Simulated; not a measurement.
Given this structure, the input geometry of an electronic-structure calculation (not necessarily at equilibrium); the starting structure was generated, so it need not be a known form of this composition, written in its standard cell:

```cif
data_structure
_symmetry_space_group_name_H-M 'P 1'
_symmetry_Int_Tables_number 1
_cell_length_a 4.1248
_cell_length_b 4.1248
_cell_length_c 6.6541
_cell_angle_alpha 90.000
_cell_angle_beta 90.000
_cell_angle_gamma 120.000
_cell_volume 98.05
loop_
_atom_site_label
_atom_site_type_symbol
_atom_site_fract_x
_atom_site_fract_y
_atom_site_fract_z
_atom_site_occupancy
Cm1 Cm 0.00000 0.00000 0.00000 1
Cl1 Cl 0.33333 0.66667 0.25200 1
Cl2 Cl 0.66667 0.33333 0.74800 1
```

Predict the [100] zone-axis pattern (200 kV, kinematic, B = 0.8 Å²).

The spots form a rectangular net whose two shortest vectors correspond to d = 6.65 Å and 3.57 Å, 90.0° apart. They are 0 0 1 and 0 1 0. The pattern has symmetry 2. No reflection of this zone is absent.

Strongest reflections with d > 1.12 Å, one of each family (|F|² from tabulated Gaussian fits of the electron scattering factors, times a small damping for the curvature of the Ewald sphere):

| hkl | d (Å) | I (strongest = 100) |
| --- | --- | --- |
| 0 1 1 | 3.147 | 100 |
| 0 0 1 | 6.654 | 83 |
| 0 1 -2 | 2.435 | 49 |
| 0 1 2 | 2.435 | 47 |
| 0 1 -3 | 1.884 | 41 |
| 0 0 4 | 1.664 | 35 |

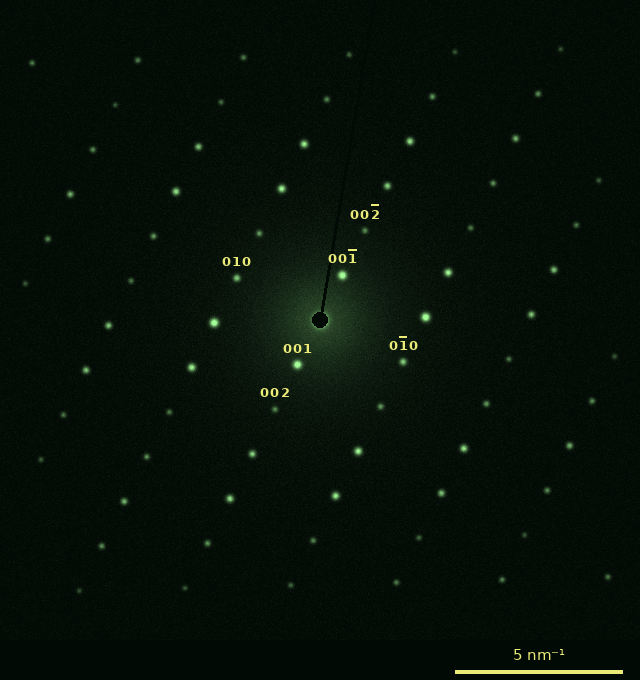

Calculated pattern, seen from the source side with [100] pointing towards the source.

Run time: the PBE single point behind this (3 atoms in its input) took 5.5 s on 2 threads (processor not recorded). The program was a development build.
